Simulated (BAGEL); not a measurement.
# AlNH2Cl (SMILES [NH2][Al][Cl]): ROHF/6-31G(d) (density fitting with qzvpp-jkfit, spherical functions)

Aim: the vertical doublet–quartet gap of AlNH2Cl at ROHF/6-31G* (density fitting with qzvpp-jkfit, spherical functions), from 2 runs. 

The calculation is run with BAGEL 1.2.2.

2 further runs of the same task are left out: 2 that didn't finish. Runs told in other sessions of the task aren't counted.

## 1. The system as given

AlNH2Cl: 5 atoms, total charge 0, spin state doublet. SMILES: `[NH2][Al][Cl]`. Geometry: relaxed at PBE0-D4/def2-TZVP. This is one conformer, not always the lowest.

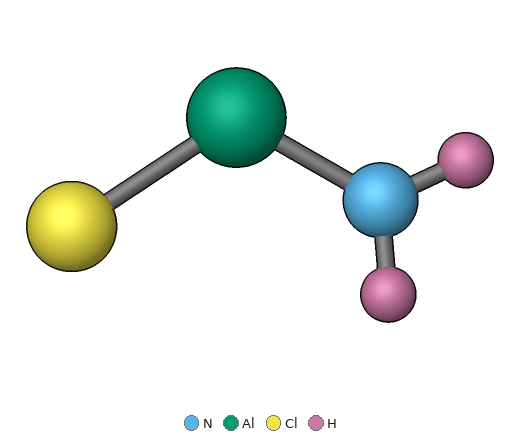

The structure, seen from a chosen angle (nitrogen blue, aluminium teal, chlorine yellow, hydrogen pink).

## 2. A single-point energy at ROHF/6-31G(d) (density fitting with qzvpp-jkfit, spherical functions)

File input.json:

```json
{ "bagel" : [

{
  "title" : "molecule",
  "basis" : "6-31gs.json",
  "df_basis" : "qzvpp-jkfit",
  "angstrom" : true,
  "geometry" : [
    { "atom" : "N", "xyz" : [   -0.549400,    0.461700,   -0.232000 ] },
    { "atom" : "Al", "xyz" : [    0.402600,   -0.291600,    1.049100 ] },
    { "atom" : "Cl", "xyz" : [    1.907000,   -1.649700,    0.440800 ] },
    { "atom" : "H", "xyz" : [   -1.293600,    1.123300,   -0.083500 ] },
    { "atom" : "H", "xyz" : [   -0.416600,    0.282700,   -1.215900 ] }
  ]
},
{ "title" : "rohf", "charge" : 0, "nopen" : 1 },
{ "title" : "print", "file" : "orbitals.molden", "orbitals" : true }

]}
```

The basis set 6-31G* is read from a file made from the Basis Set Exchange's data (not shown).

The run is started by

```sh
$ BAGEL_NUM_THREADS=1 BAGEL input.json > input.out
```

The log of the run:

```text
* using 1 threads per process

  ===============================================================
  ===============================================================

  *** Geometry ***

  { "atom" : "N", "xyz" : [     -1.038216,      0.872487,     -0.438416 ] },
  { "atom" : "Al", "xyz" : [      0.760804,     -0.551044,      1.982512 ] },
  { "atom" : "Cl", "xyz" : [      3.603708,     -3.117481,      0.832991 ] },
  { "atom" : "H", "xyz" : [     -2.444550,      2.122729,     -0.157792 ] },
  { "atom" : "H", "xyz" : [     -0.787260,      0.534226,     -2.297718 ] },

  Number of auxiliary basis functions:      369

  Since a DF basis is specified, we compute 2- and 3-index integrals:
    o Being stored without compression. Storage requirement is 0.009 GB

  Number of basis functions:       54
  Number of electrons      :       39

    * METHOD: MOLECULE                             0.09

  *** Open-shell HF ***

  === Nuclear Repulsion ===
   119.5241693344

      * DIIS with orbital gradients will be used.

  === ROHF iteration (6-31gs.json) ===
      0       -756.86520604          0.05365452           0.03
      1       -756.99991434          0.03513924           0.03
      2       -757.04610371          0.02209269           0.03
      3       -757.07367888          0.00151996           0.03
      4       -757.07458601          0.00048144           0.03
      5       -757.07473504          0.00015294           0.03
      6       -757.07476071          0.00002922           0.03
      7       -757.07476775          0.00000640           0.03
      8       -757.07476844          0.00000205           0.03
      9       -757.07476859          0.00000071           0.03
     10       -757.07476861          0.00000025           0.03
     11       -757.07476863          0.00000013           0.03
     12       -757.07476863          0.00000005           0.03
     13       -757.07476863          0.00000002           0.03
     14       -757.07476863          0.00000001           0.03
    * SCF iteration converged.

    * S^2 (ROHF) is 0.7500

    * Permanent dipole moment:
           (    0.852825,    -0.752152,    -0.069310) a.u.

    * METHOD: ROHF                                 0.54

    * METHOD: PRINT                                0.01

  ===============================================================
```

Wall time 0.76 s (1 thread of Arm Neoverse V2, shared host).

## 3. The quartet

File input.json:

```json
{ "bagel": [

{
  "title": "molecule",
  "basis": "6-31gs.json",
  "df_basis": "qzvpp-jkfit",
  "angstrom": true,
  "geometry": [
    { "atom": "N", "xyz": [      -0.549400,       0.461700,      -0.232000 ] },
    { "atom": "Al", "xyz": [       0.402600,      -0.291600,       1.049100 ] },
    { "atom": "Cl", "xyz": [       1.907000,      -1.649700,       0.440800 ] },
    { "atom": "H", "xyz": [      -1.293600,       1.123300,      -0.083500 ] },
    { "atom": "H", "xyz": [      -0.416600,       0.282700,      -1.215900 ] }
  ]
},

{ "title": "rohf", "nopen": 3 },

{ "title": "print", "file": "orbitals.molden", "orbitals": true }

]}
```

The basis set 6-31G* is read from a file made from the Basis Set Exchange's data (not shown).

The run is started by

```sh
$ BAGEL_NUM_THREADS=1 BAGEL input.json > input.out
```

The log of the run:

```text
* using 1 threads per process

  ===============================================================
  ===============================================================

  *** Geometry ***

  { "atom" : "N", "xyz" : [     -1.038216,      0.872487,     -0.438416 ] },
  { "atom" : "Al", "xyz" : [      0.760804,     -0.551044,      1.982512 ] },
  { "atom" : "Cl", "xyz" : [      3.603708,     -3.117481,      0.832991 ] },
  { "atom" : "H", "xyz" : [     -2.444550,      2.122729,     -0.157792 ] },
  { "atom" : "H", "xyz" : [     -0.787260,      0.534226,     -2.297718 ] },

  Number of auxiliary basis functions:      369

  Since a DF basis is specified, we compute 2- and 3-index integrals:
    o Being stored without compression. Storage requirement is 0.009 GB

  Number of basis functions:       54
  Number of electrons      :       39

    * METHOD: MOLECULE                             0.09

  *** Open-shell HF ***

  === Nuclear Repulsion ===
   119.5241693344

      * DIIS with orbital gradients will be used.

  === ROHF iteration (6-31gs.json) ===
      0       -756.79956014          0.02988189           0.03
      1       -756.89261394          0.01352849           0.03
      2       -756.91451091          0.00571236           0.03
      3       -756.91883713          0.00166273           0.03
      4       -756.92018272          0.00039654           0.03
      5       -756.92031177          0.00011643           0.03
      6       -756.92032480          0.00003117           0.03
      7       -756.92032620          0.00000915           0.03
      8       -756.92032669          0.00000299           0.03
      9       -756.92032670          0.00000087           0.03
     10       -756.92032668          0.00000026           0.03
     11       -756.92032668          0.00000007           0.03
     12       -756.92032668          0.00000003           0.03
     13       -756.92032668          0.00000001           0.03
     14       -756.92032668          0.00000001           0.03
    * SCF iteration converged.

    * S^2 (ROHF) is 3.7500

    * Permanent dipole moment:
           (    2.038698,    -1.683526,     1.635364) a.u.

    * METHOD: ROHF                                 0.53

    * METHOD: PRINT                                0.01

  ===============================================================
```

Wall time 0.76 s (1 thread of Arm Neoverse V2, shared host).

## 4. What came out

At ROHF/6-31G* (density fitting with qzvpp-jkfit, spherical functions):

| quantity | value |
| --- | --- |
| doublet: total energy | -757.07477 Eh |
| doublet: dipole moment | 2.90 D |
| doublet: ⟨S²⟩ | 0.750 |
| quartet: total energy | -756.92033 Eh |
| quartet: dipole moment | 7.90 D |
| quartet: ⟨S²⟩ | 3.750 |
| vertical energy of the quartet above the doublet | 4.203 eV |

In words: At this shape the quartet lies 4.20 eV (97 kcal/mol) above the doublet.
